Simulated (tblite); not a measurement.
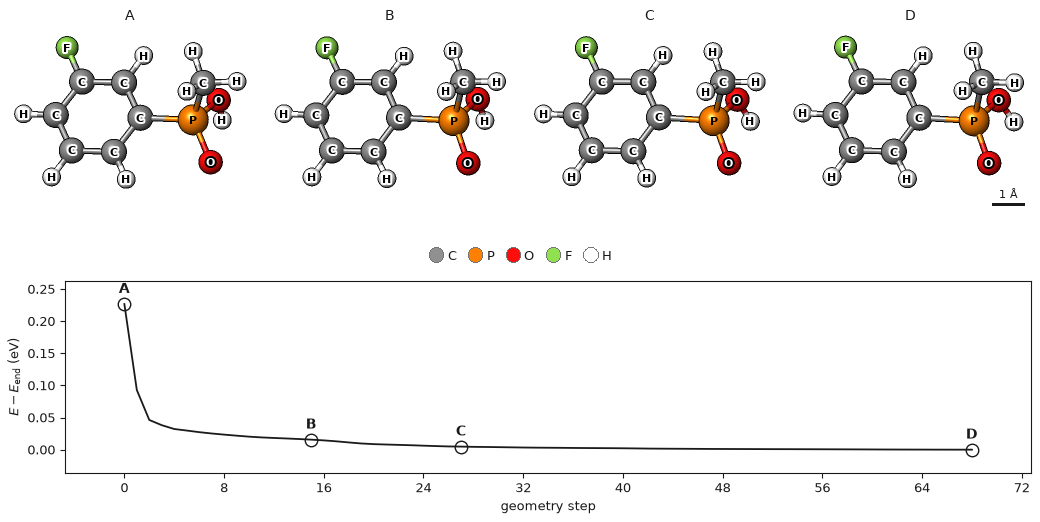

Frames of a relaxation of C$_{7}$H$_{8}$FO$_{2}$P, marked on the history of the run. A ball-and-stick model, seen at a tilt.

Method: GFN2-xTB geometry optimisation, gas phase (tblite 0.8.0). 

Q: Describe the path.

A: Over 68 geometry steps the energy falls by 0.227 eV. The largest move after the best rigid fit is that of an H atom, 0.44 Å. By element the largest moves are H 0.44 Å, O 0.10 Å, F 0.09 Å, P 0.09 Å, C 0.06 Å. Among the contacts that change: C–P 1.773 → 1.827 Å, O–P 1.497 → 1.467 Å, H–O 0.981 → 0.959 Å, C–C 1.406 → 1.386 Å. Among the angles between lasting bonds that change: C–P–C 110.8° → 106.2°, P–O–H 112.3° → 107.9°, O–P–O 108.5° → 111.9°. Groups turn about O–P by about 30°. Cost: 0.48 s on 1 thread of Arm Neoverse V2, with other jobs on the host. From step 0 to 15: an H atom moves most (0.11 Å), energy −0.211 eV. From step 15 to 27: an H atom moves most (0.20 Å), energy −0.011 eV. From step 27 to 68: an H atom moves most (0.13 Å), energy −0.005 eV.

```tsv
step	E − E(0), eV
0	0.0000
1	-0.1338
2	-0.1804
3	-0.1885
4	-0.1945
5	-0.1969
6	-0.1994
7	-0.2014
8	-0.2032
9	-0.2048
10	-0.2064
13	-0.2092
16	-0.2122
19	-0.2170
22	-0.2192
25	-0.2211
28	-0.2223
31	-0.2230
34	-0.2236
37	-0.2241
41	-0.2247
44	-0.2252
47	-0.2255
50	-0.2257
53	-0.2259
56	-0.2260
59	-0.2262
62	-0.2264
65	-0.2266
68	-0.2267
```
